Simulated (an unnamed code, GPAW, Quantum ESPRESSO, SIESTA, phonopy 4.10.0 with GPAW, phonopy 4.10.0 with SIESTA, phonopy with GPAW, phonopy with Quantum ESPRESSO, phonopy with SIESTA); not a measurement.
# Cs3HO (Pm-3m): frozen phonons in the unit cell, part 2 of 2

Wanted: relaxed cell and Γ modes of Cs3HO (Pm-3m), from more than one program.

Quantum ESPRESSO 7.5; DFT LDA, scalar-relativistic, plane waves, JTH PAW pseudopotentials (first level; the others are named where they enter).

So far, highest optical zone-centre mode (no LO-TO term) (cm⁻¹): step 5 (force constants by phonopy, Quantum ESPRESSO LDA (own cell)) 109.

The structure was built from a prototype and need not be the compound's stable phase.

## Step 7: Force constants by phonopy, GPAW LDA

Level of this step: DFT LDA, scalar-relativistic, plane waves, GPAW PAW setups (phonopy 4.10.0 with GPAW).

The input, phonons.py:

```python
import numpy as np
import phonopy

ph = phonopy.load('phonopy_disp.yaml', produce_fc=False, is_nac=False)
f = np.load('forces.npy')
ph.forces = f - f.mean(axis=1, keepdims=True)
ph.produce_force_constants()
ph.symmetrize_force_constants()
ph.run_qpoints([[0, 0, 0]])
print('THz', np.round(ph.qpoints.frequencies[0], 3))
ph.set_irreps([0, 0, 0], degeneracy_tolerance=0.05)
ph.show_irreps()
```

Command:

```
$ python phonons.py
```

Log:

```text
THz [-4.915 -4.915 -4.915 -1.42  -1.42  -1.42  -1.019 -1.019 -1.019 -0.
  0.     0.     3.149  3.149  3.149]

-------------------------------
  Irreducible representations
-------------------------------
q-point: [0. 0. 0.]
Point group: m-3m
Point group at q-point: m-3m

Original rotation matrices:

     1         2         3         4         5         6
 --------  --------  --------  --------  --------  --------
  1  0  0  -1  0  0   0 -1  0   0  1  0  -1  0  0   1  0  0
  0  1  0   0 -1  0   1  0  0  -1  0  0   0 -1  0   0  1  0
  0  0  1   0  0 -1   0  0  1   0  0 -1   0  0  1   0  0 -1

     7         8         9        10        11        12
 --------  --------  --------  --------  --------  --------
  0  1  0   0 -1  0   1  0  0  -1  0  0   0 -1  0   0  1  0
 -1  0  0   1  0  0   0 -1  0   0  1  0  -1  0  0   1  0  0
  0  0  1   0  0 -1   0  0 -1   0  0  1   0  0 -1   0  0  1

    13        14        15        16        17        18
 --------  --------  --------  --------  --------  --------
 -1  0  0   1  0  0   0  1  0   0 -1  0   0  0  1   0  0 -1
  0  1  0   0 -1  0   1  0  0  -1  0  0   1  0  0  -1  0  0
  0  0 -1   0  0  1   0  0 -1   0  0  1   0  1  0   0 -1  0

    19        20        21        22        23        24
 --------  --------  --------  --------  --------  --------
  0  0  1   0  0 -1   0  0  1   0  0 -1   0  0  1   0  0 -1
  0 -1  0   0  1  0  -1  0  0   1  0  0   0  1  0   0 -1  0
  1  0  0  -1  0  0   0 -1  0   0  1  0  -1  0  0   1  0  0

    25        26        27        28        29        30
 --------  --------  --------  --------  --------  --------
  0  0 -1   0  0  1   0  0 -1   0  0  1   0  0 -1   0  0  1
  1  0  0  -1  0  0   0 -1  0   0  1  0  -1  0  0   1  0  0
  0 -1  0   0  1  0  -1  0  0   1  0  0   0  1  0   0 -1  0

    31        32        33        34        35        36
 --------  --------  --------  --------  --------  --------
  0  0 -1   0  0  1   0  1  0   0 -1  0   1  0  0  -1  0  0
[...]
37        38        39        40        41        42
 --------  --------  --------  --------  --------  --------
[...]
43        44        45        46        47        48
 --------  --------  --------  --------  --------  --------
[...]
Transformation matrix:

 1.000  0.000  0.000
 0.000  1.000  0.000
 0.000  0.000  1.000

Rotation matrices after transformation matrix:

     E         i        C4        S4       C4^2       sgh
 --------  --------  --------  --------  --------  --------
[...]
C4        S4       C4^2       sgh       C2        sgd
 --------  --------  --------  --------  --------  --------
[...]
C4^2       sgh       C2        sgd       C3        S6
 --------  --------  --------  --------  --------  --------
[...]
C2        sgd       C3        S6        C4        S4
 --------  --------  --------  --------  --------  --------
[...]
C3        S6        C2        sgd       C3        S6
 --------  --------  --------  --------  --------  --------
[...]
C4        S4        C3        S6        C4        S4
 --------  --------  --------  --------  --------  --------
[...]
0  1  0   0 -1  0   0  0  1   0  0 -1   0  0  1   0  0 -1
  1  0  0  -1  0  0   1  0  0  -1  0  0   0 -1  0   0  1  0

    C3        S6        C2        sgd       C3        S6
 --------  --------  --------  --------  --------  --------
  0 -1  0   0  1  0  -1  0  0   1  0  0   0 -1  0   0  1  0
  0  0  1   0  0 -1   0  0  1   0  0 -1   0  0 -1   0  0  1
 -1  0  0   1  0  0   0  1  0   0 -1  0   1  0  0  -1  0  0

    C2        sgd       C3        S6        C4        S4
 --------  --------  --------  --------  --------  --------
 -1  0  0   1  0  0   0  1  0   0 -1  0   1  0  0  -1  0  0
  0  0 -1   0  0  1   0  0 -1   0  0  1   0  0 -1   0  0  1
  0 -1  0   0  1  0  -1  0  0   1  0  0   0  1  0   0 -1  0

Character table:

  1 (  -4.915): T1u
    ( 3,   0.0) ( 3, 180.0) ( 1,   0.0) ( 1, 180.0) ( 1, 180.0) ( 1,   0.0)
    ( 1,   0.0) ( 1, 180.0) ( 1, 180.0) ( 1,   0.0) ( 1, 180.0) ( 1,   0.0)
    ( 1, 180.0) ( 1,   0.0) ( 1, 180.0) ( 1,   0.0) ( 0,   0.0) ( 0,   0.0)
    ( 1, 180.0) ( 1,   0.0) ( 0,   0.0) ( 0,   0.0) ( 1,   0.0) ( 1, 180.0)
    ( 0,   0.0) ( 0,   0.0) ( 1, 180.0) ( 1,   0.0) ( 0,   0.0) ( 0,   0.0)
    ( 1,   0.0) ( 1, 180.0) ( 0,   0.0) ( 0,   0.0) ( 1,   0.0) ( 1, 180.0)
    ( 0,   0.0) ( 0,   0.0) ( 1, 180.0) ( 1,   0.0) ( 0,   0.0) ( 0,   0.0)
    ( 1, 180.0) ( 1,   0.0) ( 0,   0.0) ( 0,   0.0) ( 1,   0.0) ( 1, 180.0)

  4 (  -1.420): T1u
    ( 3,   0.0) ( 3, 180.0) ( 1,   0.0) ( 1, 180.0) ( 1, 180.0) ( 1,   0.0)
    ( 1,   0.0) ( 1, 180.0) ( 1, 180.0) ( 1,   0.0) ( 1, 180.0) ( 1,   0.0)
    ( 1, 180.0) ( 1,   0.0) ( 1, 180.0) ( 1,   0.0) ( 0,   0.0) ( 0,   0.0)
    ( 1, 180.0) ( 1,   0.0) ( 0,   0.0) ( 0,   0.0) ( 1,   0.0) ( 1, 180.0)
    ( 0,   0.0) ( 0,   0.0) ( 1, 180.0) ( 1,   0.0) ( 0,   0.0) ( 0,   0.0)
    ( 1,   0.0) ( 1, 180.0) ( 0,   0.0) ( 0,   0.0) ( 1,   0.0) ( 1, 180.0)
    ( 0,   0.0) ( 0,   0.0) ( 1, 180.0) ( 1,   0.0) ( 0,   0.0) ( 0,   0.0)
    ( 1, 180.0) ( 1,   0.0) ( 0,   0.0) ( 0,   0.0) ( 1,   0.0) ( 1, 180.0)

  7 (  -1.019): T2u
[...]
10 (  -0.000): T1u
[...]
13 (   3.149): T1u
    ( 3,   0.0) ( 3, 180.0) ( 1,   0.0) ( 1, 180.0) ( 1, 180.0) ( 1,   0.0)
    ( 1,   0.0) ( 1, 180.0) ( 1, 180.0) ( 1,   0.0) ( 1, 180.0) ( 1,   0.0)
    ( 1, 180.0) ( 1,   0.0) ( 1, 180.0) ( 1,   0.0) ( 0,   0.0) ( 0,   0.0)
    ( 1, 180.0) ( 1,   0.0) ( 0,   0.0) ( 0,   0.0) ( 1,   0.0) ( 1, 180.0)
    ( 0,   0.0) ( 0,   0.0) ( 1, 180.0) ( 1,   0.0) ( 0,   0.0) ( 0,   0.0)
    ( 1,   0.0) ( 1, 180.0) ( 0,   0.0) ( 0,   0.0) ( 1,   0.0) ( 1, 180.0)
    ( 0,   0.0) ( 0,   0.0) ( 1, 180.0) ( 1,   0.0) ( 0,   0.0) ( 0,   0.0)
    ( 1, 180.0) ( 1,   0.0) ( 0,   0.0) ( 0,   0.0) ( 1,   0.0) ( 1, 180.0)
```

Worked out from the results:

* highest optical zone-centre mode (no LO-TO term): 105.0 cm⁻¹
* lowest optical zone-centre mode: -163.9 cm⁻¹

No LO-TO term; unit eigenvectors of the mass-weighted matrix. Modes at Γ, with each element's share of the kinetic energy (negative means imaginary):

```csv
mode,frequency (cm⁻¹),symmetry,H %,O %,Cs %
1,-163.9,T1u,73,16,11
2,-163.9,T1u,73,16,11
3,-163.9,T1u,73,16,11
4,-47.4,T1u,26,58,17
5,-47.4,T1u,26,58,17
6,-47.4,T1u,26,58,17
7,-34.0,T2u,0,0,100
8,-34.0,T2u,0,0,100
9,-34.0,T2u,0,0,100
10,0.0,T1u,0,4,96
11,0.0,T1u,0,4,96
12,0.0,T1u,0,4,96
13,105.0,T1u,1,23,77
14,105.0,T1u,1,23,77
15,105.0,T1u,1,23,77
```

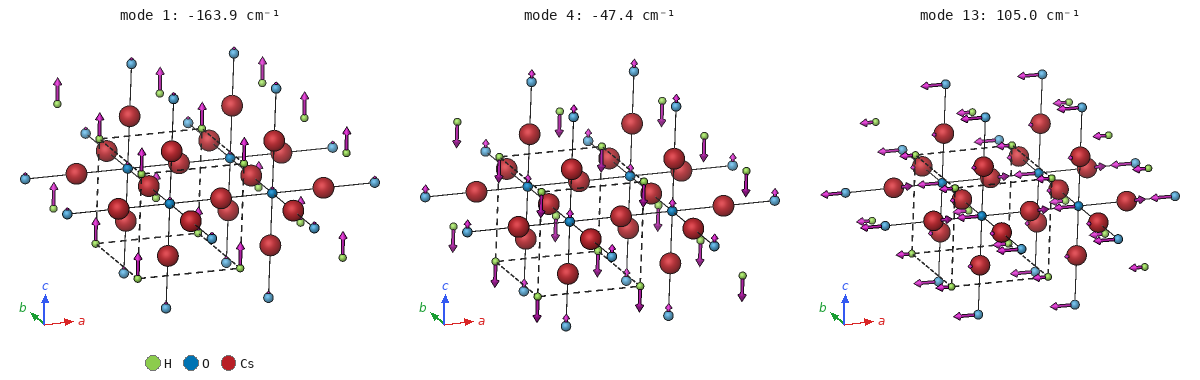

Displacement patterns of modes 1, 4 and 13 at Γ; arrows are exaggerated. 2×2×1 cells are drawn. Some periodic images of atoms are drawn too.

The highest optical mode goes from 109 cm⁻¹ in the first level to 105 cm⁻¹ in the same cell.

## Step 8: The two compared: Quantum ESPRESSO LDA JTH PAW 50 (own cell) and GPAW LDA 650

Both runs label their modes, so like is set beside like.

Worked out from the results:

* root-mean-square difference: 2.94 cm⁻¹
* largest difference: 4.1 cm⁻¹

Optical modes, paired by symmetry label. Frequencies side by side, by row:

```csv
q (reciprocal lattice),mode,Quantum ESPRESSO LDA JTH PAW 50 (own cell) (cm⁻¹),GPAW LDA 650 (cm⁻¹)
0 0 0,1,-162.2,-163.9
0 0 0,2,-162.2,-163.9
0 0 0,3,-162.2,-163.9
0 0 0,4,-43.5,-47.35
0 0 0,5,-43.5,-47.35
0 0 0,6,-43.5,-47.35
0 0 0,7,-34.12,-34
0 0 0,8,-34.12,-34
0 0 0,9,-34.12,-34
0 0 0,13,109.1,105
0 0 0,14,109.1,105
0 0 0,15,109.1,105
```

The largest difference on the solved modes is 4.1 cm⁻¹, 2.5 % of the first level's largest frequency in size, on a mode that goes from 109 to 105 cm⁻¹.

## Step 9: The level's own cell, SIESTA PBEsol DZP

A level has its own equilibrium cell, which is sought here; levels that aren't relaxed below take the first one's cell. Strictly confined atomic orbitals (DZP) keep the basis small; forces then carry an error of the basis and a ripple from the real-space grid.

This step: DFT PBEsol, numerical atomic orbitals (DZP), PseudoDojo norm-conserving pseudopotentials converted to PSML (SIESTA 5.4.2).

The input, relax.py:

```python
import os
import numpy as np
from ase.io import read, write
from ase.units import Rydberg
from ase.calculators.siesta import Siesta
from ase.calculators.siesta.parameters import Species
from ase.constraints import FixSymmetry
from ase.optimize import BFGS
from ase.filters import FrechetCellFilter

def calculator(label):
    return Siesta(label='siesta', directory=label, command='mpirun -n 2 siesta < PREFIX.fdf > PREFIX.out', xc='PBEsol', basis_set='DZP',
                  energy_shift=0.002 * Rydberg, mesh_cutoff=800 * Rydberg, spin='non-polarized', pseudo_path=os.path.abspath('pseudo'), symlink_pseudos=True,
                  species=[Species(symbol=e, basis_set='DZP', pseudopotential=e + '.psml') for e in ['H', 'O', 'Cs']],
                  fdf_arguments={'kgrid.MonkhorstPack': ['4 0 0 0.0', '0 4 0 0.0', '0 0 4 0.0'], 'SCF.DM.Tolerance': 1e-6, 'MaxSCFIterations': 200, 'SCF.MustConverge': True,
                                 'ElectronicTemperature': '0.01 eV', 'SCF.Mixer.Weight': 0.2, 'SCF.Mixer.History': 8, 'Diag.ParallelOverK': True,
                                 'Grid.CellSampling': ['0.5 0.5 0.0', '0.5 0.0 0.5', '0.0 0.5 0.5']})

atoms = read('POSCAR')
atoms.set_constraint(FixSymmetry(atoms, symprec=1e-3))
atoms.calc = calculator('relax')
opt = BFGS(FrechetCellFilter(atoms), trajectory='relax.traj')
if not opt.run(fmax=0.002, steps=80):
    raise RuntimeError('relaxation not converged')
print('cell', atoms.cell.cellpar().round(4), 'volume per atom', round(atoms.get_volume() / len(atoms), 4))
```

The input, POSCAR:

```
H  O  Cs
 1.0000000000000000
     5.6052399000000026    0.0000000000000000    0.0000000000000000
     0.0000000000000000    5.6052399000000026    0.0000000000000000
     0.0000000000000000    0.0000000000000000    5.6052399000000026
 H   O   Cs 
   1   1   3
Direct
  0.0000000000000000  0.0000000000000000  0.0000000000000000
  0.5000000000000000  0.5000000000000000  0.5000000000000000
  0.5000000000000000  0.5000000000000000  0.0000000000000000
  0.5000000000000000  0.0000000000000000  0.5000000000000000
  0.0000000000000000  0.5000000000000000  0.5000000000000000
```

Command:

```
$ python relax.py
```

Log:

```text

```

Hardware: 2 MPI ranks of Arm Neoverse V1, shared host.

The run was cut off at its time limit.

The time allotted to this level ran out, so this level gives no phonons.

## Step 10: Forces on displaced atoms, SIESTA PBEsol TZP

Strictly confined atomic orbitals (TZP) keep the basis small; forces then carry an error of the basis and a ripple from the real-space grid.

This step: DFT PBEsol, numerical atomic orbitals (TZP), PseudoDojo norm-conserving pseudopotentials converted to PSML (SIESTA 5.4.2).

The input, forces.py:

```python
import os
import numpy as np
from ase.io import read, write
from ase.units import Rydberg
from ase.calculators.siesta import Siesta
from ase.calculators.siesta.parameters import Species
from glob import glob

def calculator(label):
    return Siesta(label='siesta', directory=label, command='mpirun -n 2 siesta < PREFIX.fdf > PREFIX.out', xc='PBEsol', basis_set='TZP',
                  energy_shift=0.005 * Rydberg, mesh_cutoff=800 * Rydberg, spin='non-polarized', pseudo_path=os.path.abspath('pseudo'), symlink_pseudos=True,
                  species=[Species(symbol=e, basis_set='TZP', pseudopotential=e + '.psml') for e in ['H', 'O', 'Cs']],
                  fdf_arguments={'kgrid.MonkhorstPack': ['4 0 0 0.0', '0 4 0 0.0', '0 0 4 0.0'], 'SCF.DM.Tolerance': 1e-6, 'MaxSCFIterations': 200, 'SCF.MustConverge': True,
                                 'ElectronicTemperature': '0.01 eV', 'SCF.Mixer.Weight': 0.2, 'SCF.Mixer.History': 8, 'Diag.ParallelOverK': True,
                                 'Grid.CellSampling': ['0.5 0.5 0.0', '0.5 0.0 0.5', '0.0 0.5 0.5']})

forces = []
for name in sorted(glob('POSCAR-*')):
    atoms = read(name, format='vasp')
    atoms.calc = calculator(name.replace('POSCAR', 'disp'))
    forces.append(atoms.get_forces())
    print(name, 'energy', round(atoms.get_potential_energy(), 6), 'eV  largest force', round(float(abs(forces[-1]).max()), 5), 'eV/A', flush=True)
np.save('forces.npy', np.array(forces))
```

POSCAR is that of step 9.

The input, displace.py:

```python
import phonopy
from phonopy.interface.calculator import read_crystal_structure, write_supercells_with_displacements

cell, info = read_crystal_structure('POSCAR', interface_mode='vasp')
ph = phonopy.Phonopy(cell, supercell_matrix=[1, 1, 1], primitive_matrix='P')
ph.generate_displacements(distance=0.02)
write_supercells_with_displacements('vasp', ph.supercell, ph.supercells_with_displacements)
ph.save('phonopy_disp.yaml')
print(len(ph.supercells_with_displacements), 'displaced supercells of', len(ph.supercell), 'atoms')
```

Command:

```
$ python displace.py
$ python forces.py
```

Log:

```text
POSCAR-001 energy -2369.248613 eV  largest force 0.00732 eV/A
POSCAR-002 energy -2369.247884 eV  largest force 0.07202 eV/A
POSCAR-003 energy -2369.248054 eV  largest force 0.07605 eV/A
```

Worked out from the results:

| Property | Result |
| --- | --- |
| net force left over, by displaced cell | 3.00e-5, 8.30e-4, 2.00e-5 eV/Å |

The largest force components lie between 0.0073 and 0.076 eV/Å.

## Step 11: From forces to phonons, SIESTA PBEsol TZP

phonons.py is that of step 7.

Command:

```
$ python phonons.py
```

Log:

```text
THz [-3.428 -3.428 -3.428 -0.824 -0.824 -0.824 -0.     0.     0.     4.194
  4.194  4.194  7.917  7.917  7.917]

-------------------------------
  Irreducible representations
-------------------------------
q-point: [0. 0. 0.]
Point group: m-3m
Point group at q-point: m-3m

Original rotation matrices:

     1         2         3         4         5         6
 --------  --------  --------  --------  --------  --------
  1  0  0  -1  0  0   0 -1  0   0  1  0  -1  0  0   1  0  0
  0  1  0   0 -1  0   1  0  0  -1  0  0   0 -1  0   0  1  0
  0  0  1   0  0 -1   0  0  1   0  0 -1   0  0  1   0  0 -1

     7         8         9        10        11        12
 --------  --------  --------  --------  --------  --------
[...]
13        14        15        16        17        18
 --------  --------  --------  --------  --------  --------
[...]
37        38        39        40        41        42
[...]
43        44        45        46        47        48
[...]
Transformation matrix:

 1.000  0.000  0.000
 0.000  1.000  0.000
[...]
C2        sgd       C3        S6        C4        S4
[...]
C3        S6        C2        sgd       C3        S6
[...]
C4        S4        C3        S6        C4        S4
[...]
C3        S6        C2        sgd       C3        S6
 --------  --------  --------  --------  --------  --------
[...]
C2        sgd       C3        S6        C4        S4
 --------  --------  --------  --------  --------  --------
[...]
0  0 -1   0  0  1   0  0 -1   0  0  1   0  0 -1   0  0  1
  0 -1  0   0  1  0  -1  0  0   1  0  0   0  1  0   0 -1  0

Character table:

  1 (  -3.428): T1u
    ( 3,   0.0) ( 3, 180.0) ( 1,   0.0) ( 1, 180.0) ( 1, 180.0) ( 1,   0.0)
    ( 1,   0.0) ( 1, 180.0) ( 1, 180.0) ( 1,   0.0) ( 1, 180.0) ( 1,   0.0)
    ( 1, 180.0) ( 1,   0.0) ( 1, 180.0) ( 1,   0.0) ( 0,   0.0) ( 0,   0.0)
[...]
4 (  -0.824): T2u
[...]
7 (  -0.000): T1u
[...]
10 (   4.194): T1u
[...]
13 (   7.917): T1u
[...]
( 0,   0.0) ( 0,   0.0) ( 1, 180.0) ( 1,   0.0) ( 0,   0.0) ( 0,   0.0)
    ( 1, 180.0) ( 1,   0.0) ( 0,   0.0) ( 0,   0.0) ( 1,   0.0) ( 1, 180.0)
```

Numbers from this step:

* highest optical zone-centre mode (no LO-TO term): 264.1 cm⁻¹
* lowest optical zone-centre mode: -114.3 cm⁻¹

No LO-TO term; unit eigenvectors of the mass-weighted matrix. The modes at Γ (shares of kinetic energy by element, %) (negative means imaginary):

```csv
mode,frequency (cm⁻¹),symmetry,H %,O %,Cs %
1,-114.3,T1u,58,7,35
2,-114.3,T1u,58,7,35
3,-114.3,T1u,58,7,35
4,-27.5,T2u,0,0,100
5,-27.5,T2u,0,0,100
6,-27.5,T2u,0,0,100
7,0.0,T1u,0,4,96
8,0.0,T1u,0,4,96
9,0.0,T1u,0,4,96
10,139.9,T1u,38,0,62
11,139.9,T1u,38,0,62
12,139.9,T1u,38,0,62
13,264.1,T1u,4,89,7
14,264.1,T1u,4,89,7
15,264.1,T1u,4,89,7
```

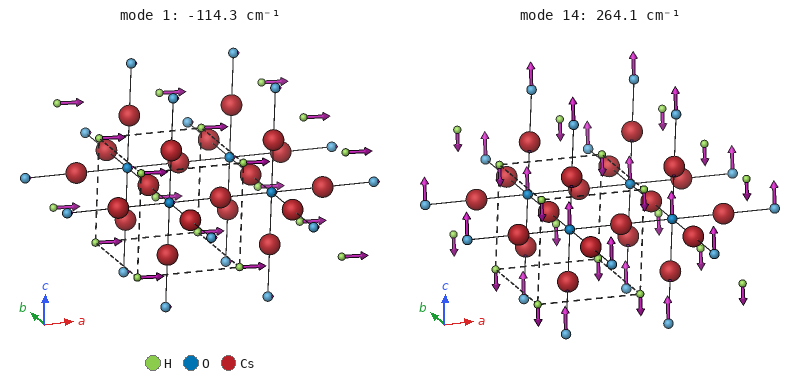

Displacement patterns of modes 1 and 14 at Γ; arrows are exaggerated. 2×2×1 cells are drawn. Some periodic images of atoms are drawn too.

The highest optical mode goes from 109 cm⁻¹ in the first level to 264 cm⁻¹ in the same cell, which was relaxed with LDA and not with PBEsol.

## Step 12: Side by side: Quantum ESPRESSO LDA JTH PAW 50 (own cell) and SIESTA PBEsol TZP

The SIESTA run has an energy shift of 0.005 Ry.

Numbers from this step:

```
root-mean-square difference : 122.5 cm⁻¹
largest difference          : 183.4 cm⁻¹
```

Optical modes, paired by symmetry label. Frequencies side by side, by row:

```csv
q (reciprocal lattice),mode,Quantum ESPRESSO LDA JTH PAW 50 (own cell) (cm⁻¹),SIESTA PBEsol TZP (cm⁻¹)
0 0 0,1,-162.2,-114.3
0 0 0,2,-162.2,-114.3
0 0 0,3,-162.2,-114.3
0 0 0,4,-43.5,139.9
0 0 0,5,-43.5,139.9
0 0 0,6,-43.5,139.9
0 0 0,7,-34.12,-27.48
0 0 0,8,-34.12,-27.48
0 0 0,9,-34.12,-27.48
0 0 0,13,109.1,264.1
0 0 0,14,109.1,264.1
0 0 0,15,109.1,264.1
```

The largest difference on the solved modes is 183.4 cm⁻¹, 113 % of the first level's largest frequency in size, on a mode that goes from 44i to 140 cm⁻¹.

## Step 13: The ladder

Results are set side by side.

Optical modes at the zone centre, no LO-TO term. Levels:

```csv
level,volume (Å³/atom),highest (cm⁻¹),median (cm⁻¹),lowest optical (cm⁻¹),imaginary modes
Quantum ESPRESSO LDA JTH PAW 50 (own cell),35.22,109.1,-38.8,-162.2,9
GPAW LDA 650,35.22,105,-40.7,-163.9,9
SIESTA PBEsol TZP,35.22,264.1,56.2,-114.3,6
```

The highest mode spans 105.0 to 264.1 cm⁻¹ over the rows.

## Step 14: Outcome

```yaml
space_group_after_relaxation: Pm-3m
highest_and_lowest_optical_mode_quantum_espresso_lda_jth_paw_50_own_cell: 109 and -162 cm⁻¹
highest_and_lowest_optical_mode_gpaw_lda_650: 105 and -164 cm⁻¹
highest_and_lowest_optical_mode_siesta_pbesol_tzp: 264 and -114 cm⁻¹
highest_optical_zone_centre_mode_no_lo_to_term_first_level: 109.1 cm⁻¹
```

In words: With Quantum ESPRESSO LDA the optical modes of Cs3HO at the zone centre run from 162i to 109 cm⁻¹, so the structure is a saddle point at this level. Without the LO-TO term the highest polar mode is the transverse one. In the first level's cell, GPAW LDA 650 misses Quantum ESPRESSO LDA JTH PAW 50 by 1.8 %, and SIESTA PBEsol TZP, the farthest, misses it by 75 % of its largest frequency in size (root mean square). GPAW LDA 650 and SIESTA PBEsol TZP stand 77 % apart by the same measure. Imaginary modes count as negative numbers here; near zero a small change of the force constants moves a frequency far, so these shares overstate differences in soft modes and another measure could rank the levels otherwise. No phonons were obtained from SIESTA PBEsol DZP. Every level has imaginary modes at the zone centre, so this structure is a saddle point. No LO-TO term was added to the displaced-cell results, so polar modes near Γ lack their splitting. These are harmonic frequencies at zero temperature: anharmonic shifts and linewidths and thermal expansion are left out. Spin-orbit coupling is left out, which can matter for the heavy elements here. The unnamed code's run uses PAW files made for PBE under another functional. The structure is a hypothetical one, built on a prototype.

[Host names and launcher messages were left out of these logs when they were recorded.]

[Logs are printed without paths, hosts, clocks, repeated set-up lines and the standing remarks that a program may print on its own settings, such as how far it seeks lower states.]

[Hosts, paths, dates, database ids (printed as entryN), source tags and the programs' standing remarks are cut or masked in the printed files.]
